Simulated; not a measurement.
## GeHCl$_{2}$F: molecular dynamics (part 1 of 5)

The run: molecular dynamics of GeHCl$_{2}$F. Method and program: RKS BHLYP/def2-SVP.

It belongs to a series of runs on one base structure; here: dynamics from the start. Figures and captions count atoms from 1; the log counts them from 0 in places.

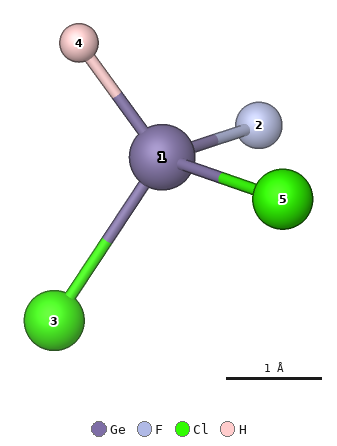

Fig. 1: The input geometry (ball-and-stick view, seen at a tilt; atoms are numbered from 1 in the order of the input). Sticks mark near contacts. Bond lengths as drawn: Cl–Ge 2.13 Å, F–Ge 1.71 Å and Ge–H 1.51 Å.

**Input file**
```yaml
crystal:
  periodic: [false, false, false]
  atoms:
    - { symbol: Ge, position_ang: [-0.004745, 0.008929, -0.058917] }
    - { symbol: F, position_ang: [0.017829, -0.030425, 1.65432] }
    - { symbol: Cl, position_ang: [2.021689, -0.023004, -0.699432] }
    - { symbol: H, position_ang: [-0.726733, 1.259727, -0.510893] }
    - { symbol: Cl, position_ang: [-0.99014, -1.761927, -0.699878] }
basis:
  gaussian: { orbitals: def2-SVP }
hamiltonian:
  xc: { name: BHLYP }
md:
  timestep: 0.5
  n_steps: 150
  ensemble: nvt_nose_hoover
  temperature: 300.0
  initial_velocities: maxwell_boltzmann
  seed: 284859
  nose_hoover: { tau: 300.0, chain_length: 5 }
```

Hardware: 1 thread of Arm Neoverse V1, 24 GiB of memory available, shared host.

Command:
```bash
dft run input.yaml --threads 1 --pin off --max-ram 2048MiB --backend cpu --events-out ev --progress --plain --runs-dir out
```

**Output**
```
Engine: dft, aarch64-unknown-linux-gnu
Functional definition: BHLYP
  parameter a = 0.5
  exchange = (1 - a)*b88_x + a*exact_x
  correlation = lyp_c
866 factors; integrals over basis functions are off by at most 3.3e-4 eV
mean field evaluation 1: about -84279.1574 eV, gradient 3.4e1 eV
mean field evaluation 2: about -84278.3306 eV, gradient 4.4e1 eV
mean field evaluation 4: about -84281.2250 eV, gradient 1.1e0 eV
mean field evaluation 8: about -84281.2489 eV, gradient 1.9e-2 eV
mean field -84281.24891521 eV, -3097.2787697517 hartree, gradient 8.5e-5 eV, S^2 0.000000; 0 other end points of the search recorded, 0 dependent functions left out
the calculation of the forces begins
reference -84281.24905594 eV, -3097.2787749232 hartree; 38, 38 occupied and 49, 49 virtual orbitals, 866 factors
md step     0: t =     0.00 fs  T =   300.0 K  F+E_penalty+E_count = -84281.24891521 eV  E_kin = 0.116334 eV  conserved = -84281.13258121 eV  (24 SCF iters)
these checks for a lower state are left out or cut short: starts, cluster_reference, orbital_swaps, neighbouring_geometries, increment
866 factors; integrals over basis functions are off by at most 3.3e-4 eV
mean field evaluation 16: about -84281.2483 eV, gradient 3.6e-1 eV
mean field -84281.24843212 eV, -3097.2787519986 hartree, gradient 1.2e-5 eV, S^2 0.000000; 0 other end points of the search recorded, 0 dependent functions left out
the calculation of the forces begins
reference -84281.24857289 eV, -3097.2787571717 hartree; 38, 38 occupied and 49, 49 virtual orbitals, 866 factors
md step     1: t =     0.50 fs  T =   298.8 K  F+E_penalty+E_count = -84281.24843212 eV  E_kin = 0.115853 eV  conserved = -84281.13257882 eV  (25 SCF iters)
[... from here on the SCF iterations and repeated set-up lines of each step are left out, up to the last step ...]
md step     2: t =     1.00 fs  T =   295.1 K  F+E_penalty+E_count = -84281.24701872 eV  E_kin = 0.114446 eV  conserved = -84281.13257239 eV  (25 SCF iters)
md step     3: t =     1.50 fs  T =   289.4 K  F+E_penalty+E_count = -84281.24477876 eV  E_kin = 0.112216 eV  conserved = -84281.13256267 eV  (25 SCF iters)
md step     4: t =     2.00 fs  T =   281.9 K  F+E_penalty+E_count = -84281.24186900 eV  E_kin = 0.109318 eV  conserved = -84281.13255125 eV  (25 SCF iters)
md step     5: t =     2.50 fs  T =   273.2 K  F+E_penalty+E_count = -84281.23847352 eV  E_kin = 0.105934 eV  conserved = -84281.13253980 eV  (25 SCF iters)
md step     6: t =     3.00 fs  T =   263.7 K  F+E_penalty+E_count = -84281.23477712 eV  E_kin = 0.102248 eV  conserved = -84281.13252982 eV  (25 SCF iters)
md step     7: t =     3.50 fs  T =   253.8 K  F+E_penalty+E_count = -84281.23094131 eV  E_kin = 0.098419 eV  conserved = -84281.13252244 eV  (25 SCF iters)
md step     8: t =     4.00 fs  T =   243.9 K  F+E_penalty+E_count = -84281.22708602 eV  E_kin = 0.094568 eV  conserved = -84281.13251831 eV  (25 SCF iters)
md step     9: t =     4.50 fs  T =   234.1 K  F+E_penalty+E_count = -84281.22327924 eV  E_kin = 0.090763 eV  conserved = -84281.13251752 eV  (24 SCF iters)
md step    10: t =     5.00 fs  T =   224.4 K  F+E_penalty+E_count = -84281.21953557 eV  E_kin = 0.087017 eV  conserved = -84281.13251961 eV  (24 SCF iters)
md step    11: t =     5.50 fs  T =   214.8 K  F+E_penalty+E_count = -84281.21582383 eV  E_kin = 0.083302 eV  conserved = -84281.13252360 eV  (24 SCF iters)
md step    12: t =     6.00 fs  T =   205.2 K  F+E_penalty+E_count = -84281.21208287 eV  E_kin = 0.079557 eV  conserved = -84281.13252823 eV  (24 SCF iters)
md step    13: t =     6.50 fs  T =   195.3 K  F+E_penalty+E_count = -84281.20824283 eV  E_kin = 0.075714 eV  conserved = -84281.13253177 eV  (24 SCF iters)
md step    14: t =     7.00 fs  T =   185.0 K  F+E_penalty+E_count = -84281.20425043 eV  E_kin = 0.071722 eV  conserved = -84281.13253282 eV  (24 SCF iters)
md step    15: t =     7.50 fs  T =   174.2 K  F+E_penalty+E_count = -84281.20009225 eV  E_kin = 0.067567 eV  conserved = -84281.13253031 eV  (24 SCF iters)
md step    16: t =     8.00 fs  T =   163.2 K  F+E_penalty+E_count = -84281.19581275 eV  E_kin = 0.063295 eV  conserved = -84281.13252374 eV  (24 SCF iters)
md step    17: t =     8.50 fs  T =   152.2 K  F+E_penalty+E_count = -84281.19152208 eV  E_kin = 0.059016 eV  conserved = -84281.13251322 eV  (24 SCF iters)
md step    18: t =     9.00 fs  T =   141.6 K  F+E_penalty+E_count = -84281.18739136 eV  E_kin = 0.054900 eV  conserved = -84281.13249993 eV  (24 SCF iters)
md step    19: t =     9.50 fs  T =   131.9 K  F+E_penalty+E_count = -84281.18363336 eV  E_kin = 0.051157 eV  conserved = -84281.13248587 eV  (26 SCF iters)
md step    20: t =    10.00 fs  T =   123.8 K  F+E_penalty+E_count = -84281.18047157 eV  E_kin = 0.048009 eV  conserved = -84281.13247344 eV  (24 SCF iters)
md step    21: t =    10.50 fs  T =   117.7 K  F+E_penalty+E_count = -84281.17810298 eV  E_kin = 0.045651 eV  conserved = -84281.13246491 eV  (24 SCF iters)
md step    22: t =    11.00 fs  T =   114.0 K  F+E_penalty+E_count = -84281.17666265 eV  E_kin = 0.044215 eV  conserved = -84281.13246191 eV  (24 SCF iters)
md step    23: t =    11.50 fs  T =   112.8 K  F+E_penalty+E_count = -84281.17619799 eV  E_kin = 0.043749 eV  conserved = -84281.13246505 eV  (24 SCF iters)
md step    24: t =    12.00 fs  T =   114.0 K  F+E_penalty+E_count = -84281.17665930 eV  E_kin = 0.044203 eV  conserved = -84281.13247377 eV  (24 SCF iters)
md step    25: t =    12.50 fs  T =   117.2 K  F+E_penalty+E_count = -84281.17790884 eV  E_kin = 0.045442 eV  conserved = -84281.13248641 eV  (24 SCF iters)
md step    26: t =    13.00 fs  T =   121.9 K  F+E_penalty+E_count = -84281.17974617 eV  E_kin = 0.047267 eV  conserved = -84281.13250057 eV  (24 SCF iters)
md step    27: t =    13.50 fs  T =   127.5 K  F+E_penalty+E_count = -84281.18194443 eV  E_kin = 0.049455 eV  conserved = -84281.13251407 eV  (24 SCF iters)
md step    28: t =    14.00 fs  T =   133.6 K  F+E_penalty+E_count = -84281.18428742 eV  E_kin = 0.051790 eV  conserved = -84281.13252485 eV  (24 SCF iters)
md step    29: t =    14.50 fs  T =   139.5 K  F+E_penalty+E_count = -84281.18660178 eV  E_kin = 0.054100 eV  conserved = -84281.13253159 eV  (24 SCF iters)
md step    30: t =    15.00 fs  T =   145.1 K  F+E_penalty+E_count = -84281.18877712 eV  E_kin = 0.056277 eV  conserved = -84281.13253378 eV  (24 SCF iters)
md step    31: t =    15.50 fs  T =   150.3 K  F+E_penalty+E_count = -84281.19077275 eV  E_kin = 0.058278 eV  conserved = -84281.13253225 eV  (24 SCF iters)
md step    32: t =    16.00 fs  T =   155.0 K  F+E_penalty+E_count = -84281.19260932 eV  E_kin = 0.060122 eV  conserved = -84281.13252795 eV  (24 SCF iters)
md step    33: t =    16.50 fs  T =   159.6 K  F+E_penalty+E_count = -84281.19435188 eV  E_kin = 0.061875 eV  conserved = -84281.13252240 eV  (24 SCF iters)
md step    34: t =    17.00 fs  T =   164.1 K  F+E_penalty+E_count = -84281.19608585 eV  E_kin = 0.063618 eV  conserved = -84281.13251706 eV  (24 SCF iters)
md step    35: t =    17.50 fs  T =   168.7 K  F+E_penalty+E_count = -84281.19789231 eV  E_kin = 0.065433 eV  conserved = -84281.13251355 eV  (24 SCF iters)
md step    36: t =    18.00 fs  T =   173.7 K  F+E_penalty+E_count = -84281.19982485 eV  E_kin = 0.067372 eV  conserved = -84281.13251280 eV  (23 SCF iters)
md step    37: t =    18.50 fs  T =   179.1 K  F+E_penalty+E_count = -84281.20189333 eV  E_kin = 0.069443 eV  conserved = -84281.13251534 eV  (23 SCF iters)
md step    38: t =    19.00 fs  T =   184.7 K  F+E_penalty+E_count = -84281.20405495 eV  E_kin = 0.071604 eV  conserved = -84281.13252117 eV  (23 SCF iters)
md step    39: t =    19.50 fs  T =   190.2 K  F+E_penalty+E_count = -84281.20621447 eV  E_kin = 0.073761 eV  conserved = -84281.13252971 eV  (24 SCF iters)
md step    40: t =    20.00 fs  T =   195.4 K  F+E_penalty+E_count = -84281.20823350 eV  E_kin = 0.075776 eV  conserved = -84281.13254000 eV  (24 SCF iters)
md step    41: t =    20.50 fs  T =   199.8 K  F+E_penalty+E_count = -84281.20994737 eV  E_kin = 0.077487 eV  conserved = -84281.13255043 eV  (26 SCF iters)
md step    42: t =    21.00 fs  T =   203.0 K  F+E_penalty+E_count = -84281.21118873 eV  E_kin = 0.078726 eV  conserved = -84281.13255938 eV  (25 SCF iters)
md step    43: t =    21.50 fs  T =   204.6 K  F+E_penalty+E_count = -84281.21181343 eV  E_kin = 0.079352 eV  conserved = -84281.13256531 eV  (25 SCF iters)
md step    44: t =    22.00 fs  T =   204.4 K  F+E_penalty+E_count = -84281.21172563 eV  E_kin = 0.079270 eV  conserved = -84281.13256707 eV  (25 SCF iters)
md step    45: t =    22.50 fs  T =   202.3 K  F+E_penalty+E_count = -84281.21089676 eV  E_kin = 0.078451 eV  conserved = -84281.13256389 eV  (25 SCF iters)
md step    46: t =    23.00 fs  T =   198.4 K  F+E_penalty+E_count = -84281.20937554 eV  E_kin = 0.076945 eV  conserved = -84281.13255606 eV  (25 SCF iters)
md step    47: t =    23.50 fs  T =   193.1 K  F+E_penalty+E_count = -84281.20728405 eV  E_kin = 0.074873 eV  conserved = -84281.13254469 eV  (25 SCF iters)
md step    48: t =    24.00 fs  T =   186.7 K  F+E_penalty+E_count = -84281.20480028 eV  E_kin = 0.072409 eV  conserved = -84281.13253158 eV  (24 SCF iters)
md step    49: t =    24.50 fs  T =   179.9 K  F+E_penalty+E_count = -84281.20212917 eV  E_kin = 0.069758 eV  conserved = -84281.13251901 eV  (24 SCF iters)
md step    50: t =    25.00 fs  T =   173.1 K  F+E_penalty+E_count = -84281.19946693 eV  E_kin = 0.067113 eV  conserved = -84281.13250897 eV  (24 SCF iters)
md step    51: t =    25.50 fs  T =   166.7 K  F+E_penalty+E_count = -84281.19696775 eV  E_kin = 0.064626 eV  conserved = -84281.13250345 eV  (24 SCF iters)
md step    52: t =    26.00 fs  T =   160.9 K  F+E_penalty+E_count = -84281.19471763 eV  E_kin = 0.062384 eV  conserved = -84281.13250288 eV  (24 SCF iters)
md step    53: t =    26.50 fs  T =   155.7 K  F+E_penalty+E_count = -84281.19272539 eV  E_kin = 0.060395 eV  conserved = -84281.13250680 eV  (24 SCF iters)
md step    54: t =    27.00 fs  T =   151.1 K  F+E_penalty+E_count = -84281.19093001 eV  E_kin = 0.058599 eV  conserved = -84281.13251366 eV  (24 SCF iters)
md step    55: t =    27.50 fs  T =   146.7 K  F+E_penalty+E_count = -84281.18922314 eV  E_kin = 0.056892 eV  conserved = -84281.13252097 eV  (24 SCF iters)
md step    56: t =    28.00 fs  T =   142.2 K  F+E_penalty+E_count = -84281.18748302 eV  E_kin = 0.055152 eV  conserved = -84281.13252748 eV  (24 SCF iters)
md step    57: t =    28.50 fs  T =   137.4 K  F+E_penalty+E_count = -84281.18560534 eV  E_kin = 0.053277 eV  conserved = -84281.13253105 eV  (24 SCF iters)
md step    58: t =    29.00 fs  T =   132.1 K  F+E_penalty+E_count = -84281.18353256 eV  E_kin = 0.051211 eV  conserved = -84281.13253063 eV  (24 SCF iters)
md step    59: t =    29.50 fs  T =   126.3 K  F+E_penalty+E_count = -84281.18126958 eV  E_kin = 0.048960 eV  conserved = -84281.13252601 eV  (24 SCF iters)
md step    60: t =    30.00 fs  T =   120.1 K  F+E_penalty+E_count = -84281.17888660 eV  E_kin = 0.046591 eV  conserved = -84281.13251801 eV  (24 SCF iters)
md step    61: t =    30.50 fs  T =   114.1 K  F+E_penalty+E_count = -84281.17650842 eV  E_kin = 0.044229 eV  conserved = -84281.13250784 eV  (24 SCF iters)
md step    62: t =    31.00 fs  T =   108.4 K  F+E_penalty+E_count = -84281.17429488 eV  E_kin = 0.042032 eV  conserved = -84281.13249708 eV  (24 SCF iters)
md step    63: t =    31.50 fs  T =   103.6 K  F+E_penalty+E_count = -84281.17241559 eV  E_kin = 0.040169 eV  conserved = -84281.13248737 eV  (26 SCF iters)
md step    64: t =    32.00 fs  T =   100.0 K  F+E_penalty+E_count = -84281.17102391 eV  E_kin = 0.038790 eV  conserved = -84281.13248023 eV  (24 SCF iters)
md step    65: t =    32.50 fs  T =    98.0 K  F+E_penalty+E_count = -84281.17023377 eV  E_kin = 0.038009 eV  conserved = -84281.13247655 eV  (24 SCF iters)
md step    66: t =    33.00 fs  T =    97.7 K  F+E_penalty+E_count = -84281.17010338 eV  E_kin = 0.037884 eV  conserved = -84281.13247691 eV  (24 SCF iters)
md step    67: t =    33.50 fs  T =    99.0 K  F+E_penalty+E_count = -84281.17062660 eV  E_kin = 0.038409 eV  conserved = -84281.13248129 eV  (24 SCF iters)
md step    68: t =    34.00 fs  T =   101.9 K  F+E_penalty+E_count = -84281.17173363 eV  E_kin = 0.039515 eV  conserved = -84281.13248907 eV  (24 SCF iters)
md step    69: t =    34.50 fs  T =   105.9 K  F+E_penalty+E_count = -84281.17330100 eV  E_kin = 0.041079 eV  conserved = -84281.13249913 eV  (24 SCF iters)
md step    70: t =    35.00 fs  T =   110.7 K  F+E_penalty+E_count = -84281.17516944 eV  E_kin = 0.042943 eV  conserved = -84281.13250999 eV  (24 SCF iters)
md step    71: t =    35.50 fs  T =   115.9 K  F+E_penalty+E_count = -84281.17716755 eV  E_kin = 0.044939 eV  conserved = -84281.13251997 eV  (24 SCF iters)
md step    72: t =    36.00 fs  T =   121.0 K  F+E_penalty+E_count = -84281.17913835 eV  E_kin = 0.046910 eV  conserved = -84281.13252776 eV  (24 SCF iters)
md step    73: t =    36.50 fs  T =   125.7 K  F+E_penalty+E_count = -84281.18096311 eV  E_kin = 0.048739 eV  conserved = -84281.13253180 eV  (25 SCF iters)
md step    74: t =    37.00 fs  T =   129.9 K  F+E_penalty+E_count = -84281.18258146 eV  E_kin = 0.050367 eV  conserved = -84281.13253196 eV  (25 SCF iters)
md step    75: t =    37.50 fs  T =   133.6 K  F+E_penalty+E_count = -84281.18399773 eV  E_kin = 0.051796 eV  conserved = -84281.13252785 eV  (25 SCF iters)
md step    76: t =    38.00 fs  T =   136.9 K  F+E_penalty+E_count = -84281.18527881 eV  E_kin = 0.053094 eV  conserved = -84281.13252152 eV  (25 SCF iters)
md step    77: t =    38.50 fs  T =   140.2 K  F+E_penalty+E_count = -84281.18653223 eV  E_kin = 0.054365 eV  conserved = -84281.13251379 eV  (25 SCF iters)
md step    78: t =    39.00 fs  T =   143.7 K  F+E_penalty+E_count = -84281.18788032 eV  E_kin = 0.055730 eV  conserved = -84281.13250735 eV  (25 SCF iters)
md step    79: t =    39.50 fs  T =   147.7 K  F+E_penalty+E_count = -84281.18942391 eV  E_kin = 0.057288 eV  conserved = -84281.13250428 eV  (25 SCF iters)
md step    80: t =    40.00 fs  T =   152.4 K  F+E_penalty+E_count = -84281.19121109 eV  E_kin = 0.059085 eV  conserved = -84281.13250591 eV  (25 SCF iters)
md step    81: t =    40.50 fs  T =   157.6 K  F+E_penalty+E_count = -84281.19321615 eV  E_kin = 0.061096 eV  conserved = -84281.13251257 eV  (25 SCF iters)
md step    82: t =    41.00 fs  T =   163.0 K  F+E_penalty+E_count = -84281.19533460 eV  E_kin = 0.063216 eV  conserved = -84281.13252346 eV  (25 SCF iters)
md step    83: t =    41.50 fs  T =   168.3 K  F+E_penalty+E_count = -84281.19739576 eV  E_kin = 0.065278 eV  conserved = -84281.13253683 eV  (25 SCF iters)
md step    84: t =    42.00 fs  T =   173.0 K  F+E_penalty+E_count = -84281.19918983 eV  E_kin = 0.067072 eV  conserved = -84281.13255003 eV  (25 SCF iters)
md step    85: t =    42.50 fs  T =   176.4 K  F+E_penalty+E_count = -84281.20050489 eV  E_kin = 0.068391 eV  conserved = -84281.13256147 eV  (26 SCF iters)
md step    86: t =    43.00 fs  T =   178.1 K  F+E_penalty+E_count = -84281.20116069 eV  E_kin = 0.069054 eV  conserved = -84281.13256906 eV  (25 SCF iters)
md step    87: t =    43.50 fs  T =   177.8 K  F+E_penalty+E_count = -84281.20103858 eV  E_kin = 0.068944 eV  conserved = -84281.13257195 eV  (25 SCF iters)
md step    88: t =    44.00 fs  T =   175.4 K  F+E_penalty+E_count = -84281.20009658 eV  E_kin = 0.068019 eV  conserved = -84281.13256957 eV  (25 SCF iters)
md step    89: t =    44.50 fs  T =   171.0 K  F+E_penalty+E_count = -84281.19837273 eV  E_kin = 0.066317 eV  conserved = -84281.13256300 eV  (25 SCF iters)
md step    90: t =    45.00 fs  T =   164.9 K  F+E_penalty+E_count = -84281.19597284 eV  E_kin = 0.063941 eV  conserved = -84281.13255341 eV  (25 SCF iters)
md step    91: t =    45.50 fs  T =   157.4 K  F+E_penalty+E_count = -84281.19305058 eV  E_kin = 0.061044 eV  conserved = -84281.13254252 eV  (25 SCF iters)
md step    92: t =    46.00 fs  T =   149.1 K  F+E_penalty+E_count = -84281.18978133 eV  E_kin = 0.057799 eV  conserved = -84281.13253193 eV  (25 SCF iters)
md step    93: t =    46.50 fs  T =   140.2 K  F+E_penalty+E_count = -84281.18633595 eV  E_kin = 0.054376 eV  conserved = -84281.13252309 eV  (25 SCF iters)
md step    94: t =    47.00 fs  T =   131.3 K  F+E_penalty+E_count = -84281.18285758 eV  E_kin = 0.050916 eV  conserved = -84281.13251704 eV  (25 SCF iters)
md step    95: t =    47.50 fs  T =   122.5 K  F+E_penalty+E_count = -84281.17944477 eV  E_kin = 0.047517 eV  conserved = -84281.13251432 eV  (25 SCF iters)
md step    96: t =    48.00 fs  T =   114.0 K  F+E_penalty+E_count = -84281.17614277 eV  E_kin = 0.044226 eV  conserved = -84281.13251490 eV  (25 SCF iters)
md step    97: t =    48.50 fs  T =   105.8 K  F+E_penalty+E_count = -84281.17294394 eV  E_kin = 0.041034 eV  conserved = -84281.13251819 eV  (25 SCF iters)
md step    98: t =    49.00 fs  T =    97.7 K  F+E_penalty+E_count = -84281.16979724 eV  E_kin = 0.037893 eV  conserved = -84281.13252315 eV  (25 SCF iters)
md step    99: t =    49.50 fs  T =    89.5 K  F+E_penalty+E_count = -84281.16662528 eV  E_kin = 0.034725 eV  conserved = -84281.13252834 eV  (25 SCF iters)
md step   100: t =    50.00 fs  T =    81.1 K  F+E_penalty+E_count = -84281.16334743 eV  E_kin = 0.031451 eV  conserved = -84281.13253215 eV  (25 SCF iters)
md step   101: t =    50.50 fs  T =    72.2 K  F+E_penalty+E_count = -84281.15990500 eV  E_kin = 0.028016 eV  conserved = -84281.13253311 eV  (24 SCF iters)
md step   102: t =    51.00 fs  T =    62.9 K  F+E_penalty+E_count = -84281.15628501 eV  E_kin = 0.024406 eV  conserved = -84281.13253021 eV  (24 SCF iters)
md step   103: t =    51.50 fs  T =    53.3 K  F+E_penalty+E_count = -84281.15253707 eV  E_kin = 0.020671 eV  conserved = -84281.13252292 eV  (24 SCF iters)
```

Cost: the BHLYP/def2-SVP dynamics run behind this (5 atoms in its input) took 10 min (wall time) on one thread of Arm Neoverse V1. The machine was shared, and the program was a development build.
